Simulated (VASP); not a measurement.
# The low-index faces of La, part 5 of 5

How do surface energy, work function and relaxation of La depend on the face?

VASP 6.6.1; PBEsol; plane waves and PAW (La).

So far. Step 5 (Vacuum level and density of states, 8 atoms, face …): The vacuum level lies 3.30 eV above the Fermi level at the upper face; both faces agree, as the slab has next to no dipole. Step 6 (Surface relaxation, 12 atoms, face La(10-10)): The run ended after 8 ionic steps, 0.022 eV below its first step, once the forces on the free atoms met EDIFFG = -0.03.

### 7. Potential and states of the slab, 12 atoms, face La(10-10)

Contents of INCAR:

```
SYSTEM = La
PREC = Normal
ENCUT = 320
EDIFF = 1E-06
NELM = 120
ISMEAR = 1
SIGMA = 0.15
LREAL = .FALSE.
ALGO = Fast
GGA = PS
NBANDS = 81
LASPH = .TRUE.
LORBIT = 11
LWAVE = .FALSE.
LCHARG = .TRUE.
KPAR = 4
IDIPOL = 3
LDIPOL = .TRUE.
DIPOL = 0.5 0.5 0.5
LVHAR = .TRUE.
LVACPOTAV = .TRUE.
NEDOS = 1500
```

Contents of POSCAR:

```
La
1.0
    3.6611282867      0.0000000000      0.0000000000
    0.0000000000      5.9545621869      0.0000000000
    0.0000000000      0.0000000000     31.9100272149
La
12
Direct
    0.0000000000      0.0000000000      0.2365059306
    0.5000000000      0.0000000000      0.3329627525
    0.5000000000      0.5000000000      0.2692237121
    0.0000000000      0.0000000000      0.4340370641
    0.0000000000      0.5000000000      0.3663233797
    0.5000000000      0.0000000000      0.5333961386
    0.5000000000      0.5000000000      0.4666038614
    0.0000000000      0.0000000000      0.6336766203
    0.0000000000      0.5000000000      0.5659629359
    0.5000000000      0.0000000000      0.7307762879
    0.5000000000      0.5000000000      0.6670372475
    0.0000000000      0.5000000000      0.7634940694
```

Contents of KPOINTS:

```
Automatic mesh
0
Gamma
8 5 1
0 0 0
```

The projector-augmented-wave data sets are La (PBE family, release 64).

Launch:

```console
$ mpirun -np 4 vasp_std
```

Output:

```text
[... set-up lines as in an earlier step ...]
 entering main loop
       N       E                     dE             d eps       ncg     rms          rms(c)
DAV:   1     0.191627790377E+04    0.19163E+04   -0.34541E+04  2550   0.140E+03
DAV:   2     0.645474445275E+03   -0.12708E+04   -0.12392E+04  3310   0.433E+02
DAV:   3     0.600626406520E+02   -0.58541E+03   -0.57913E+03  3830   0.317E+02
DAV:   4    -0.454324268494E+02   -0.10550E+03   -0.10231E+03  4352   0.132E+02
DAV:   5    -0.628939391483E+02   -0.17462E+02   -0.16862E+02  4820   0.634E+01    0.113E+01
RMM:   6    -0.726838103975E+02   -0.97899E+01   -0.10098E+02  3884   0.639E+01    0.124E+01
RMM:   7    -0.576384976673E+02    0.15045E+02   -0.33763E+01  3505   0.318E+01    0.659E+00
RMM:   8    -0.577283709497E+02   -0.89873E-01   -0.26416E+01  4316   0.153E+01    0.414E+00
RMM:   9    -0.590123800589E+02   -0.12840E+01   -0.21179E+01  4377   0.945E+00    0.203E+00
RMM:  10    -0.597442494892E+02   -0.73187E+00   -0.11172E+01  4323   0.818E+00    0.158E+00
RMM:  11    -0.603746015102E+02   -0.63035E+00   -0.60655E+00  4329   0.521E+00    0.133E+00
RMM:  12    -0.605013790058E+02   -0.12678E+00   -0.35158E+00  4382   0.377E+00    0.108E+00
RMM:  13    -0.606840526054E+02   -0.18267E+00   -0.21931E+00  4511   0.256E+00    0.108E+00
RMM:  14    -0.606994831595E+02   -0.15431E-01   -0.13832E+00  4335   0.275E+00    0.670E-01
RMM:  15    -0.608356406541E+02   -0.13616E+00   -0.12843E+00  4329   0.231E+00    0.527E-01
RMM:  16    -0.608666248402E+02   -0.30984E-01   -0.61855E-01  4329   0.169E+00    0.337E-01
RMM:  17    -0.609718031301E+02   -0.10518E+00   -0.74138E-01  4335   0.147E+00    0.462E-01
RMM:  18    -0.609912274796E+02   -0.19424E-01   -0.41655E-01  4505   0.104E+00    0.267E-01
RMM:  19    -0.610428884866E+02   -0.51661E-01   -0.59481E-01  4330   0.119E+00    0.228E-01
RMM:  20    -0.610680868272E+02   -0.25198E-01   -0.31179E-01  4328   0.919E-01    0.114E-01
RMM:  21    -0.611032754575E+02   -0.35189E-01   -0.36341E-01  4376   0.747E-01    0.872E-02
RMM:  22    -0.611271602637E+02   -0.23885E-01   -0.22877E-01  4495   0.670E-01    0.980E-02
RMM:  23    -0.611499259572E+02   -0.22766E-01   -0.24886E-01  4340   0.679E-01    0.112E-01
RMM:  24    -0.611663360216E+02   -0.16410E-01   -0.16591E-01  4557   0.532E-01    0.107E-01
RMM:  25    -0.611838754147E+02   -0.17539E-01   -0.17724E-01  4712   0.466E-01    0.150E-01
RMM:  26    -0.611964953276E+02   -0.12620E-01   -0.12581E-01  4393   0.435E-01    0.176E-01
RMM:  27    -0.612102997527E+02   -0.13804E-01   -0.13438E-01  4173   0.390E-01    0.233E-01
RMM:  28    -0.612199362493E+02   -0.96365E-02   -0.96482E-02  4143   0.363E-01    0.294E-01
RMM:  29    -0.612295604414E+02   -0.96242E-02   -0.10032E-01  3743   0.334E-01    0.287E-01
RMM:  30    -0.612371297839E+02   -0.75693E-02   -0.73984E-02  3405   0.309E-01    0.337E-01
RMM:  31    -0.612443353962E+02   -0.72056E-02   -0.75408E-02  3329   0.285E-01    0.339E-01
RMM:  32    -0.612497606265E+02   -0.54252E-02   -0.56422E-02  3204   0.267E-01    0.350E-01
RMM:  33    -0.612553288483E+02   -0.55682E-02   -0.56939E-02  2980   0.247E-01    0.370E-01
RMM:  34    -0.612593855105E+02   -0.40567E-02   -0.43251E-02  3770   0.237E-01    0.368E-01
RMM:  35    -0.612635458388E+02   -0.41603E-02   -0.43285E-02  3892   0.219E-01    0.372E-01
RMM:  36    -0.612670786741E+02   -0.35328E-02   -0.33687E-02  3940   0.207E-01    0.386E-01
RMM:  37    -0.612711881185E+02   -0.41094E-02   -0.34287E-02  4545   0.205E-01    0.443E-01
RMM:  38    -0.612730186391E+02   -0.18305E-02   -0.25916E-02  4034   0.188E-01    0.404E-01
RMM:  39    -0.612746407642E+02   -0.16221E-02   -0.26065E-02  4627   0.197E-01    0.354E-01
RMM:  40    -0.612756301629E+02   -0.98940E-03   -0.19996E-02  4678   0.186E-01    0.306E-01
RMM:  41    -0.612774683746E+02   -0.18382E-02   -0.19291E-02  3535   0.146E-01    0.315E-01
RMM:  42    -0.612785911390E+02   -0.11228E-02   -0.15599E-02  4233   0.153E-01    0.291E-01
RMM:  43    -0.612787950316E+02   -0.20389E-03   -0.16722E-02  4847   0.196E-01    0.208E-01
RMM:  44    -0.612797565112E+02   -0.96148E-03   -0.11808E-02  4533   0.138E-01    0.210E-01
WARNING in EDDRMM: call to ZHEGV failed, returncode =   8  4     49
RMM:  45    -0.612808759662E+02   -0.11195E-02   -0.11498E-02  3527   0.117E-01    0.247E-01
RMM:  46    -0.612817950522E+02   -0.91909E-03   -0.87680E-03  3818   0.119E-01    0.298E-01
RMM:  47    -0.612826617632E+02   -0.86671E-03   -0.87862E-03  2961   0.102E-01    0.312E-01
RMM:  48    -0.612833270187E+02   -0.66526E-03   -0.68244E-03  2815   0.971E-02    0.321E-01
RMM:  49    -0.612839087341E+02   -0.58172E-03   -0.69323E-03  2955   0.922E-02    0.305E-01
RMM:  50    -0.612844262304E+02   -0.51750E-03   -0.53227E-03  2760   0.830E-02    0.311E-01
RMM:  51    -0.612847963549E+02   -0.37012E-03   -0.54132E-03  3029   0.825E-02    0.306E-01
RMM:  52    -0.612852042348E+02   -0.40788E-03   -0.41825E-03  2851   0.774E-02    0.310E-01
RMM:  53    -0.612856053907E+02   -0.40116E-03   -0.48335E-03  4783   0.106E-01    0.262E-01
RMM:  54    -0.612860315261E+02   -0.42614E-03   -0.38343E-03  4431   0.952E-02    0.209E-01
RMM:  55    -0.612864173263E+02   -0.38580E-03   -0.35706E-03  3782   0.810E-02    0.181E-01
RMM:  56    -0.612867607194E+02   -0.34339E-03   -0.30525E-03  4478   0.851E-02    0.144E-01
RMM:  57    -0.612870172913E+02   -0.25657E-03   -0.26376E-03  3074   0.638E-02    0.144E-01
RMM:  58    -0.612872321493E+02   -0.21486E-03   -0.22710E-03  2861   0.619E-02    0.151E-01
RMM:  59    -0.612874236066E+02   -0.19146E-03   -0.20019E-03  2832   0.569E-02    0.148E-01
RMM:  60    -0.612875919796E+02   -0.16837E-03   -0.17761E-03  3886   0.599E-02    0.140E-01
RMM:  61    -0.612877856533E+02   -0.19367E-03   -0.17227E-03  4540   0.679E-02    0.135E-01
RMM:  62    -0.612879548855E+02   -0.16923E-03   -0.14643E-03  3530   0.565E-02    0.113E-01
RMM:  63    -0.612880834258E+02   -0.12854E-03   -0.13064E-03  2872   0.507E-02    0.108E-01
RMM:  64    -0.612881893877E+02   -0.10596E-03   -0.11176E-03  2702   0.448E-02    0.112E-01
RMM:  65    -0.612882906456E+02   -0.10126E-03   -0.10301E-03  2688   0.424E-02    0.115E-01
WARNING in EDDRMM: call to ZHEGV failed, returncode =   6  3     57
RMM:  66    -0.612883426663E+02   -0.52021E-04   -0.86629E-04  3134   0.471E-02    0.143E-01
RMM:  67    -0.612884301900E+02   -0.87524E-04   -0.85507E-04  3580   0.432E-02    0.121E-01
WARNING in EDDRMM: call to ZHEGV failed, returncode =   8  4     12
RMM:  68    -0.612885437451E+02   -0.11356E-03   -0.83762E-04  4061   0.528E-02    0.922E-02
RMM:  69    -0.612886139340E+02   -0.70189E-04   -0.65516E-04  3224   0.366E-02    0.843E-02
RMM:  70    -0.612886728617E+02   -0.58928E-04   -0.60471E-04  2780   0.367E-02    0.808E-02
RMM:  71    -0.612887245321E+02   -0.51670E-04   -0.51503E-04  2663   0.319E-02    0.815E-02
RMM:  72    -0.612887731151E+02   -0.48583E-04   -0.48756E-04  3041   0.364E-02    0.699E-02
WARNING in EDDRMM: call to ZHEGV failed, returncode =   8  4      7
RMM:  73    -0.612888290390E+02   -0.55924E-04   -0.49451E-04  4403   0.469E-02    0.427E-02
RMM:  74    -0.612888818005E+02   -0.52761E-04   -0.42496E-04  3234   0.390E-02    0.206E-02
RMM:  75    -0.612889194458E+02   -0.37645E-04   -0.38514E-04  3384   0.390E-02    0.557E-03
RMM:  76    -0.612889480773E+02   -0.28632E-04   -0.34523E-04  3523   0.350E-02    0.263E-03
RMM:  77    -0.612889768155E+02   -0.28738E-04   -0.29433E-04  2886   0.294E-02    0.530E-03
RMM:  78    -0.612890002243E+02   -0.23409E-04   -0.25830E-04  2654   0.285E-02    0.300E-03
RMM:  79    -0.612890210723E+02   -0.20848E-04   -0.22922E-04  2642   0.246E-02    0.337E-03
RMM:  80    -0.612890399373E+02   -0.18865E-04   -0.20393E-04  2615   0.236E-02    0.335E-03
RMM:  81    -0.612890579202E+02   -0.17983E-04   -0.18828E-04  2610   0.227E-02    0.321E-03
RMM:  82    -0.612890725849E+02   -0.14665E-04   -0.16162E-04  2604   0.229E-02    0.306E-03
RMM:  83    -0.612890856247E+02   -0.13040E-04   -0.14794E-04  2586   0.208E-02    0.272E-03
RMM:  84    -0.612890977835E+02   -0.12159E-04   -0.13275E-04  2581   0.209E-02    0.224E-03
RMM:  85    -0.612891088052E+02   -0.11022E-04   -0.12152E-04  2527   0.205E-02    0.234E-03
WARNING in EDDRMM: call to ZHEGV failed, returncode =   8  4     50
RMM:  86    -0.612891183350E+02   -0.95298E-05   -0.10677E-04  2550   0.207E-02    0.314E-03
RMM:  87    -0.612891269571E+02   -0.86222E-05   -0.98401E-05  2504   0.204E-02    0.392E-03
RMM:  88    -0.612891347664E+02   -0.78093E-05   -0.87259E-05  2477   0.213E-02    0.424E-03
RMM:  89    -0.612891421562E+02   -0.73898E-05   -0.83865E-05  2474   0.213E-02    0.511E-03
RMM:  90    -0.612891482956E+02   -0.61394E-05   -0.70229E-05  2447   0.216E-02    0.564E-03
WARNING in EDDRMM: call to ZHEGV failed, returncode =   6  3     57
RMM:  91    -0.612891530907E+02   -0.47951E-05   -0.66900E-05  2392   0.223E-02    0.967E-03
RMM:  92    -0.612891584189E+02   -0.53282E-05   -0.58748E-05  2401   0.235E-02    0.947E-03
RMM:  93    -0.612891637072E+02   -0.52882E-05   -0.56580E-05  2383   0.222E-02    0.893E-03
RMM:  94    -0.612891681332E+02   -0.44260E-05   -0.48319E-05  2360   0.212E-02    0.851E-03
RMM:  95    -0.612891722632E+02   -0.41301E-05   -0.46294E-05  2318   0.187E-02    0.847E-03
RMM:  96    -0.612891756829E+02   -0.34196E-05   -0.40194E-05  2303   0.176E-02    0.868E-03
RMM:  97    -0.612891790688E+02   -0.33859E-05   -0.38683E-05  2288   0.160E-02    0.897E-03
RMM:  98    -0.612891818804E+02   -0.28117E-05   -0.33347E-05  2226   0.143E-02    0.895E-03
RMM:  99    -0.612891846181E+02   -0.27377E-05   -0.32267E-05  2222   0.132E-02    0.921E-03
RMM: 100    -0.612891870292E+02   -0.24110E-05   -0.28961E-05  2190   0.127E-02    0.944E-03
RMM: 101    -0.612891894479E+02   -0.24188E-05   -0.26485E-05  2216   0.124E-02    0.742E-03
WARNING in EDDRMM: call to ZHEGV failed, returncode =   8  4     50
RMM: 102    -0.612891915528E+02   -0.21049E-05   -0.25639E-05  2161   0.123E-02    0.761E-03
RMM: 103    -0.612891933428E+02   -0.17900E-05   -0.22173E-05  2111   0.115E-02    0.779E-03
RMM: 104    -0.612891950155E+02   -0.16727E-05   -0.20975E-05  2105   0.120E-02    0.812E-03
RMM: 105    -0.612891965708E+02   -0.15553E-05   -0.19373E-05  2070   0.118E-02    0.829E-03
WARNING in EDDRMM: call to ZHEGV failed, returncode =   6  3     64
RMM: 106    -0.612891979789E+02   -0.14081E-05   -0.18716E-05  2044   0.120E-02    0.871E-03
RMM: 107    -0.612891992099E+02   -0.12310E-05   -0.16248E-05  1760   0.115E-02    0.897E-03
RMM: 108    -0.612892003332E+02   -0.11232E-05   -0.15204E-05  1774   0.121E-02    0.927E-03
RMM: 109    -0.612892014248E+02   -0.10916E-05   -0.13708E-05  1676   0.121E-02    0.927E-03
RMM: 110    -0.612892023735E+02   -0.94872E-06   -0.12868E-05  1709   0.131E-02    0.951E-03
RMM: 111    -0.612892035309E+02   -0.11574E-05   -0.12187E-05  2048   0.147E-02    0.919E-03
RMM: 112    -0.612892044500E+02   -0.91909E-06   -0.11834E-05  2042   0.169E-02    0.933E-03
RMM: 113    -0.612892052413E+02   -0.79125E-06   -0.11316E-05  1930   0.151E-02    0.939E-03
RMM: 114    -0.612892059271E+02   -0.68583E-06   -0.99680E-06  1990   0.154E-02
 [... a notice as in an earlier step ...]

   1 F= -.61289206E+02 E0= -.61282129E+02  d E =-.212306E-01
```

It took 13 min on 4 MPI ranks of Intel Xeon Platinum 8559C (Emerald Rapids), shared host; peak memory 1.8 GiB.

Parts of OUTCAR (step 7):

```text
   NELECT =     132.0000    total number of electrons

 dipolmoment           0.000000      0.000000      0.000000 electrons x Angstroem

 E-fermi :   3.8521

 k-point     1 :       0.0000    0.0000    0.0000
  band No.  band energies     occupation
    ...
     59       2.6645      2.00000
     60       2.6876      2.00000
     61       2.7379      2.00000
     62       3.0522      2.00000
     63       3.5894      2.03272
     64       4.0418     -0.07045
     65       4.1549     -0.01507
     66       4.2760     -0.00048
     67       4.3005     -0.00020
     68       4.3249     -0.00008
    ...

  Total       -1.3855079     -2.5464310     -0.8877560      0.0000000      0.0000000      0.0000000
  in kB       -3.1910062     -5.8647639     -2.0446183      0.0000000      0.0000000      0.0000000
  external PRESSURE =      -3.7001294 kB  Pullay stress =       0.0000000 kB

 POSITION                                       TOTAL-FORCE (eV/Angst)
 -----------------------------------------------------------------------------------
      0.00000      0.00000      7.54691         0.000000      0.000000      0.013184
      1.83056      0.00000     10.62485         0.000000      0.000000      0.014442
      1.83056      2.97728      8.59094         0.000000      0.000000      0.021306
      0.00000      0.00000     13.85013         0.000000      0.000000     -0.003638
      0.00000      2.97728     11.68939         0.000000      0.000000     -0.000436
      1.83056      0.00000     17.02069         0.000000      0.000000      0.029130
      1.83056      2.97728     14.88934         0.000000      0.000000     -0.029130
      0.00000      0.00000     20.22064         0.000000      0.000000      0.000436
      0.00000      2.97728     18.05989         0.000000      0.000000      0.003638
      1.83056      0.00000     23.31909         0.000000      0.000000     -0.021306
      1.83056      2.97728     21.28518         0.000000      0.000000     -0.014442
      0.00000      2.97728     24.36312         0.000000      0.000000     -0.013184
 -----------------------------------------------------------------------------------
    total drift:                                0.000000     -0.000000      0.000000

  FREE ENERGIE OF THE ION-ELECTRON SYSTEM (eV)
  ---------------------------------------------------
  free  energy   TOTEN  =       -61.2892059271 eV

  energy  without entropy=      -61.2679753731  energy(sigma->0) =      -61.28212908

 vacuum level on the upper side and lower side of the slab         6.939         6.939

[... 8 parts as in an earlier step ...]

[... 9 further parts left out ...]
```

Numbers from this step:

| Quantity | Value |
| --- | --- |
| electronic cycles | 114 |
| Fermi energy | 3.852 eV |
| dipole moment | 0, 0, 0 e·Å |
| vacuum levels | 6.939, 6.939 eV |
| work functions of the upper and lower face | 3.087, 3.087 eV |

The planar average of the electrostatic potential oscillates, so the rows of the table below give means over windows of 3.19 Å about each position, cut where the curve ends. Its maxima inside the range that stand out by 2 % of the span (Å: eV): 9.6: -2.09, 12.8: -1.44, 16.0: -1.57, 19.1: -1.44, 22.3: -2.09. Its minima: 8.0: -13.4, 11.2: -12.9, 14.4: -13.3, 17.6: -13.3, 20.7: -12.9, 23.9: -13.4.

Zero at the Fermi level. Planar average of the electrostatic potential against height; means over each step:

```csv
height (Å),planar average of the electrostatic potential (eV)
1.59,3.09
4.79,2.71
7.98,-8.31
11.17,-8.38
14.36,-8.38
17.55,-8.38
20.73,-8.38
23.93,-8.32
27.12,2.70
30.31,3.09
```

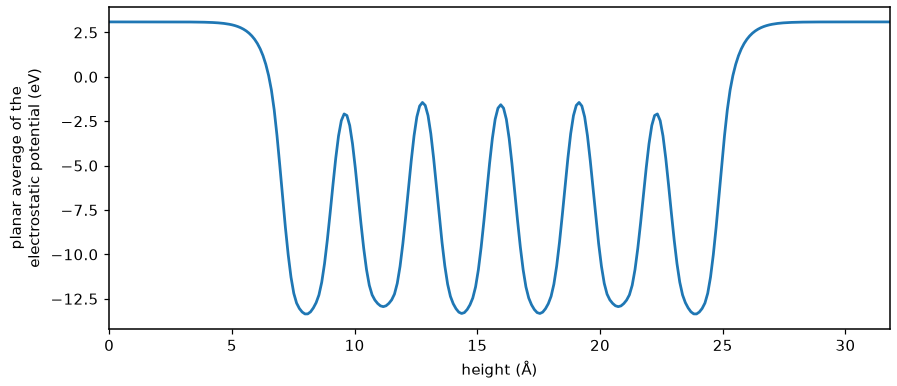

Planar average of the electrostatic potential, plotted against height.

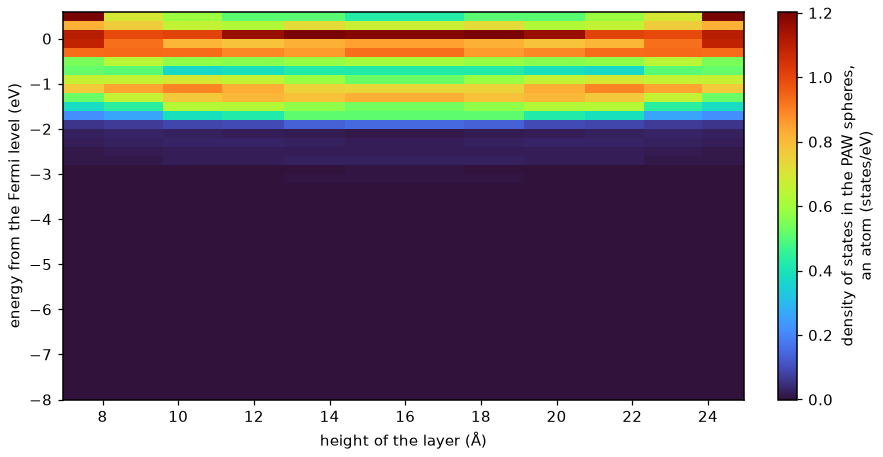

Density of states in the PAW spheres, an atom over height of the layer and energy from the Fermi level.

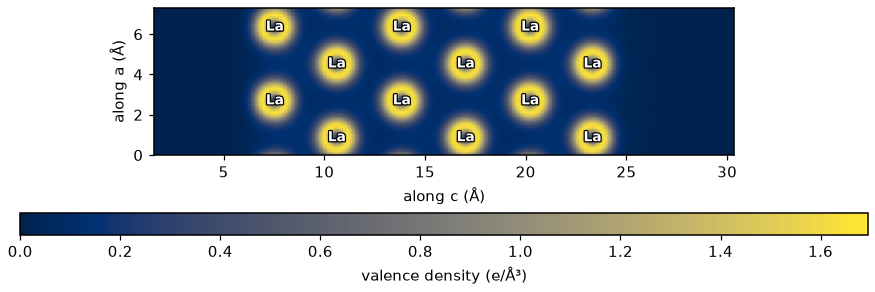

Valence density in the ca plane at fractional y = 0.000, with atoms of La within 0.2 Å of it. It is the smooth field of the valence electrons, not physical close to the nuclei. The map starts off the cell's origin, so that atoms lie inside it. The far vacuum is left out of the map.

The map of layer states is cut here 0.5 eV above the Fermi level, so it leaves out the states above that.

The vacuum level lies 3.09 eV above the Fermi level at the upper face; both faces agree, as the slab has next to no dipole.

The program found no field-free point at its default tolerance, but its printed level agrees with the flat part of the planar average.

On this mesh the fine structure of the density of states is sampling noise, and high empty states may be cut by the number of bands.

### 8. The faces side by side

This step: surfaces of a metal, PBEsol; plane waves and PAW (VASP 6.6.1).

Derived from the runs above.

Symmetric slabs, all atoms free. All faces:

```csv
face,layers,area a surface atom (Å²),work function (eV),surface energy as cut (J/m²),surface energy relaxed (J/m²),change of the top spacing (%)
La(0001),8,11.61,3.295,0.8495,0.8263,-4.33
La(10-10),12,21.8,3.087,0.9055,0.8976,-1.22
```

Each surface energy is the slab's energy less its number of atoms times the bulk energy of -5.3104 eV, over twice the cell's area.

### 9. What came out

```
La(0001)  : 0.83 J/m², 3.30 eV
La(10-10) : 0.90 J/m², 3.09 eV
```

**Reading.** The cheapest face is La(0001) at 0.83 J/m², against 0.90 for La(10-10). The work functions are 3.30 eV for La(0001) and 3.09 eV for La(10-10). The densest face has the highest work function, as the smoothing of the electron density over an open face lowers the surface dipole. The densest face is also the cheapest, since it cuts the fewest bonds an area. The top spacing changes by -4.3 % on La(0001) and -1.2 % on La(10-10). Of the two ends of the prism face, the one with the short outer spacing was run. One thickness was run for each face, and bulk and slab meshes don't match, which leaves some hundredths of a J/m². The cells are 1 × 1 and can't reconstruct. Spin-orbit coupling is left out, which matters for a heavy metal.

[Lines on the potential files, build, host, timing and source positions are cut from VASP's logs without a mark.]

[Logs are printed without paths, hosts, clocks, repeated set-up lines and the standing remarks that a program may print on its own settings, such as how far it seeks lower states.]

[Hosts, paths, dates, database ids (printed as entryN), source tags and the programs' standing remarks are cut or masked in the printed files.]

[Runs that stopped without an error message from VASP are left out.]

[In band tables of VASP the shares of atoms and orbitals are scaled to a sum of 1 inside the atoms' spheres.]
